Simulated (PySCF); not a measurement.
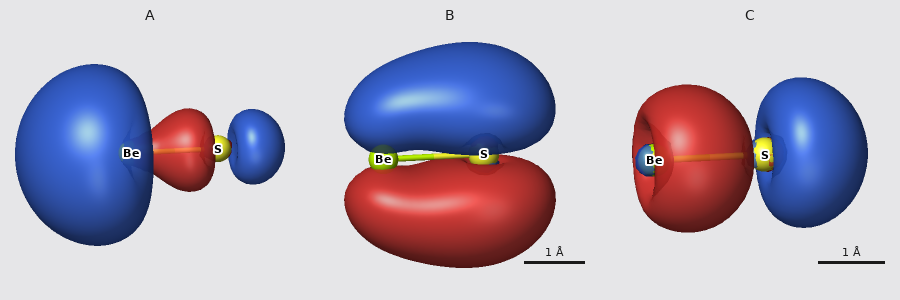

*BeS. Three frontier orbitals, each drawn at the value that holds 80 % of its norm (blue and red are the two phases), in no order; of a degenerate pair one member is drawn.*

The calculation used PySCF 2.14.0, PBE0/def2-TZVP, non-relativistic Hamiltonian with scalar-relativistic core potentials where named, at a bond length of 1.745 Å.

Label each orbital by symmetry, say whether it is occupied, and order them by energy.

Orbital C: σ, occupied, −8.59 eV; mainly on S (70 %).
Orbital B: π, occupied, −6.82 eV; mainly on S (80 %).
Orbital A: σ, empty, −3.95 eV; mainly on Be (90 %).
